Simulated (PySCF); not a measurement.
**C3H4AlN: one change and its effect**

System: C3H4AlN, SMILES C#[C][AlH2-][N+]#C.
Method of run 1: GIAO PBE0/STO-3G NMR shielding, non-relativistic, gas phase (PySCF 2.14.0).

The geometry comes from this level: PBE0-D3(BJ)/def2-SVP. Text and figures count atoms from 1; the logs count them from 0 in places.

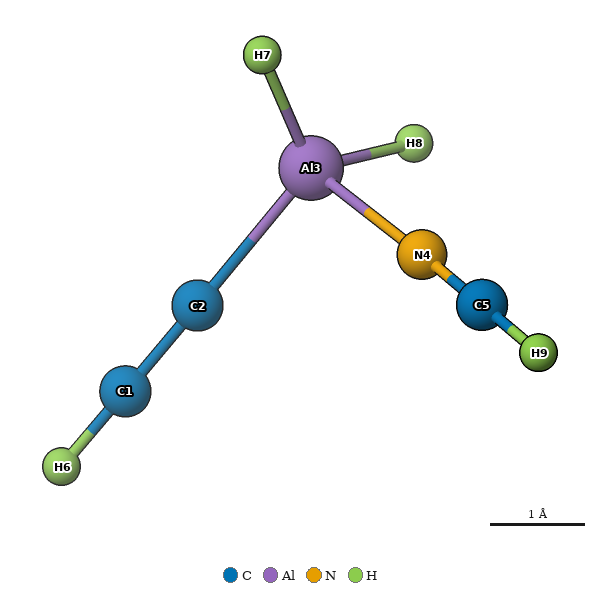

Figure 1. The structure as given in the input (ball-and-stick view, seen at a tilt; atoms are numbered from 1 in the order of the input). Sticks mark near contacts. Bond lengths as drawn: Al–C 1.94 Å, Al–H 1.59 Å, Al–N 2.06 Å, C–C 1.22 Å, C–H 1.08 Å and C–N 1.15 Å.

### The input, run 1
```
{"job": {"kind": "nmr", "xc": "PBE0", "basis": "STO-3G", "pop": true}, "charge": 0, "multiplicity": 1}
C     -2.573336    -0.324011    -0.156201
C     -1.508504     0.243865     0.036795
Al     0.169023     1.168785     0.344210
N      1.418217    -0.413918    -0.092152
C      2.089508    -1.310233    -0.340406
H     -3.514489    -0.817477    -0.324011
H      0.602448     1.411533     1.859767
H      0.656905     2.183007    -0.785747
H      2.718723    -2.157817    -0.575748
```

The first line tells a small driver script what to run in PySCF; the rest is the geometry in Å.

Command:
```bash
OMP_NUM_THREADS=1 python <driver script> task.json out
```

Hardware: 1 CPU thread, shared host.

### Output (run 1)
```
coarse grid: 8424 points
cycle   1  E = -408.3315001131  dE =  3.490e-01  |g| = 6.043e-01  |ddm| = 4.020e+00
cycle   2  E = -407.9677225540  dE =  3.638e-01  |g| = 1.336e+00  |ddm| = 1.845e+00
cycle   3  E = -408.4453956627  dE = -4.777e-01  |g| = 8.617e-02  |ddm| = 1.252e+00
cycle   4  E = -408.4472235271  dE = -1.828e-03  |g| = 4.891e-02  |ddm| = 1.535e-01
cycle   5  E = -408.4477366675  dE = -5.131e-04  |g| = 2.320e-02  |ddm| = 6.483e-02
cycle   6  E = -408.4478808457  dE = -1.442e-04  |g| = 9.261e-04  |ddm| = 2.302e-02
cycle   7  E = -408.4478811094  dE = -2.637e-07  |g| = 2.553e-04  |ddm| = 1.523e-03
final grid: 78000 points
cycle   8  E = -408.4262358004  dE = -4.763e-06  |g| = 1.420e-03  |ddm| = 8.831e-03
cycle   9  E = -408.4262349993  dE =  8.011e-07  |g| = 2.401e-03  |ddm| = 3.945e-03
cycle  10  E = -408.4262364099  dE = -1.411e-06  |g| = 5.505e-04  |ddm| = 2.515e-03
cycle  11  E = -408.4262364877  dE = -7.783e-08  |g| = 1.055e-04  |ddm| = 5.938e-04
cycle  12  E = -408.4262364905  dE = -2.765e-09  |g| = 3.275e-05  |ddm| = 1.231e-04
cycle  13  E = -408.4262364907  dE = -2.780e-10  |g| = 4.209e-06  |ddm| = 3.251e-05
converged SCF energy = -408.4262364907

GIAO shielding tensors (ppm)
atom      isotropic    diamagn.    paramagn.     s11        s22        s33       span
  0 C      154.602     266.456    -111.854     99.214     99.332    265.259    166.045
  1 C      151.370     265.520    -114.150     83.727     84.760    285.623    201.896
  2 Al     459.351     780.942    -321.591    423.028    475.291    479.733     56.705
  3 N      128.104     322.744    -194.639     19.961     23.343    341.009    321.049
  4 C      144.417     264.668    -120.251     84.645     85.669    262.936    178.291
  5 H       30.633      31.633      -1.000     25.723     25.766     40.409     14.687
  6 H       31.264      30.605       0.659     28.571     29.925     35.297      6.725
  7 H       31.264      30.609       0.655     28.575     29.922     35.295      6.721
  8 H       27.524      28.510      -0.986     22.648     22.651     37.273     14.625
```

Run 2 used a changed input.

### The two runs side by side

| quantity | run 1 | run 2 |
| --- | --- | --- |
| outcome | converged | converged |
| total energy (hartree) | −408.426236 | −413.402399 |
| HOMO (eV) | −4.30 | −6.93 |
| LUMO (eV) | 1.27 | −1.32 |
| dipole moment (D) | 6.03 | 6.68 |
| shielding of C1 (ppm) | 154.6 | 102.2 |
| shielding of C2 (ppm) | 151.4 | 110.4 |
| shielding of Al3 (ppm) | 459.4 | 494.4 |
| shielding of N4 (ppm) | 128.1 | 42.7 |
| shielding of C5 (ppm) | 144.4 | 94.1 |
| shielding of H7 (ppm) | 31.3 | 28.0 |
| shielding of H8 (ppm) | 31.3 | 28.0 |
| SCF iterations | 13 | 14 |
| basis functions | 33 | 57 |
| wall time (shared host) | 2.1 s | 3.9 s |

What was changed in the input?

The change (lines with − go, lines with + come):
```diff
-"basis": "STO-3G"
+"basis": "6-31G"
```

The total energy of run 2 is 3122.6 kcal/mol lower, which measures the change of basis and not a stability. The HOMO goes from −4.30 to −6.93 eV. The LUMO goes from 1.27 to −1.32 eV. The dipole moment goes from 6.03 to 6.68 D. Of all shieldings, the largest change is that of N4, by −85.4 ppm. The SCF takes 14 iterations against 13. The basis functions go from 33 to 57.

### Output (run 2)
```
coarse grid: 8424 points
cycle   1  E = -413.3848239553  dE =  3.643e-01  |g| = 4.441e-01  |ddm| = 2.998e+00
cycle   2  E = -413.2474394492  dE =  1.374e-01  |g| = 9.150e-01  |ddm| = 1.135e+00
cycle   3  E = -413.4425595461  dE = -1.951e-01  |g| = 1.485e-01  |ddm| = 6.983e-01
cycle   4  E = -413.4482062366  dE = -5.647e-03  |g| = 2.861e-02  |ddm| = 1.484e-01
cycle   5  E = -413.4484328452  dE = -2.266e-04  |g| = 4.208e-03  |ddm| = 3.131e-02
cycle   6  E = -413.4484322175  dE =  6.277e-07  |g| = 4.917e-03  |ddm| = 8.294e-03
cycle   7  E = -413.4484383764  dE = -6.159e-06  |g| = 2.979e-04  |ddm| = 3.954e-03
final grid: 78000 points
cycle   8  E = -413.4023942796  dE = -1.174e-05  |g| = 3.884e-03  |ddm| = 1.266e-02
cycle   9  E = -413.4023953208  dE = -1.041e-06  |g| = 3.601e-03  |ddm| = 7.525e-03
cycle  10  E = -413.4023986766  dE = -3.356e-06  |g| = 1.429e-03  |ddm| = 3.661e-03
cycle  11  E = -413.4023991200  dE = -4.434e-07  |g| = 1.105e-04  |ddm| = 9.261e-04
cycle  12  E = -413.4023991221  dE = -2.105e-09  |g| = 8.427e-05  |ddm| = 1.846e-04
cycle  13  E = -413.4023991236  dE = -1.511e-09  |g| = 3.514e-05  |ddm| = 8.959e-05
cycle  14  E = -413.4023991239  dE = -3.228e-10  |g| = 5.015e-06  |ddm| = 3.132e-05
converged SCF energy = -413.4023991239

GIAO shielding tensors (ppm)
atom      isotropic    diamagn.    paramagn.     s11        s22        s33       span
  0 C      102.241     275.363    -173.121     24.593     26.082    256.050    231.457
  1 C      110.415     273.156    -162.741     21.021     24.307    285.917    264.896
  2 Al     494.438     793.055    -298.617    476.902    487.095    519.316     42.413
  3 N       42.685     330.868    -288.183   -112.546   -111.301    351.902    464.447
  4 C       94.114     273.219    -179.105     10.579     13.219    258.543    247.963
  5 H       30.393      30.357       0.036     25.855     25.888     39.436     13.582
  6 H       27.987      27.850       0.137     24.898     26.876     32.187      7.289
  7 H       27.985      27.856       0.130     24.899     26.873     32.184      7.285
  8 H       28.042      27.276       0.767     23.625     23.651     36.851     13.226
```

Hardware for the timed runs behind this: one thread of Arm Neoverse V1. The machines were shared with other jobs.
